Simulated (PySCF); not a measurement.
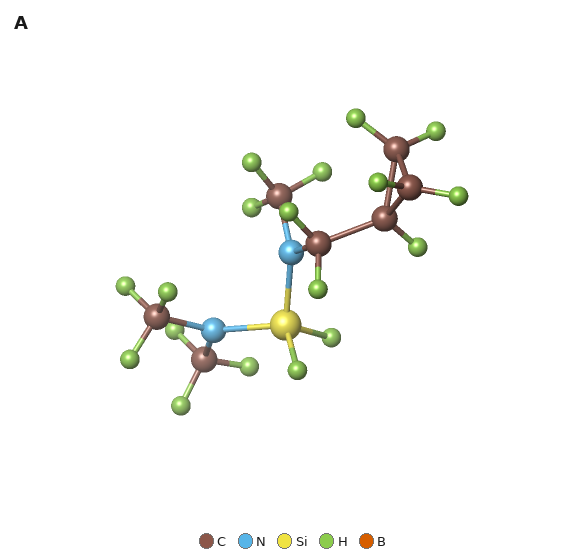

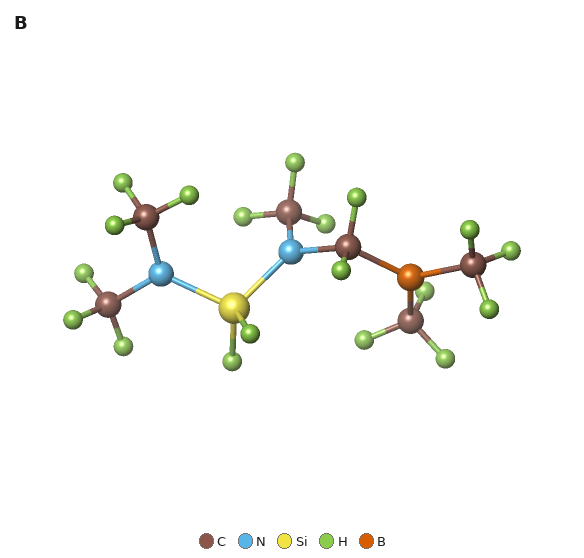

Two related species, optimised with PBE0-D3(BJ)/def2-SVP; properties computed with PySCF 2.14.0. Both: charge 0, singlet.

> What are A and B?

A is C7H18N2Si (CN(C)[SiH2]N(C)CC1CC1), B is C6H19BN2Si (CB(C)CN(C)[SiH2]N(C)C).

Compare them. With HF/pcSseg-1: dipole moment (D), HOMO energy (Hartree–Fock orbital) (eV), shielding of Si (ppm). With PBE0/pcSseg-1: HOMO–LUMO gap (eV), HOMO energy (Kohn–Sham orbital) (eV), Hirshfeld charge of Si (e), IAO charge of Si (e). With PBE0-D3(BJ)/def2-SVP: mean Si–H length (Å), mean Si–N length (Å).

```
                               quantity      A      B
                      dipole moment (D)   0.67   0.76
HOMO energy (Hartree–Fock orbital) (eV)  −9.36  −9.10
                  shielding of Si (ppm)  416.4  416.6
                     HOMO–LUMO gap (eV)   7.43   5.67
   HOMO energy (Kohn–Sham orbital) (eV)  −6.20  −5.97
             Hirshfeld charge of Si (e)   0.38   0.37
                   IAO charge of Si (e)   0.96   0.96
                   mean Si–H length (Å)  1.500  1.502
                   mean Si–N length (Å)  1.733  1.731
```

Each is one conformer, and no frequency run is at hand to confirm it as a minimum.

Wall-clock times with 28 to 29 atoms in the input: HF/pcSseg-1 NMR shielding (2 runs), 43 to 44 s each; PBE0/pcSseg-1 NMR shielding (2 runs), 75 to 95 s each; PBE0-D3(BJ)/def2-SVP geometry optimisation (2 runs), 6.9 to 7 min each. They ran on one thread of Arm Neoverse V1. The times give a sense of scale, and aren't a controlled comparison. The hosts were shared with other jobs.
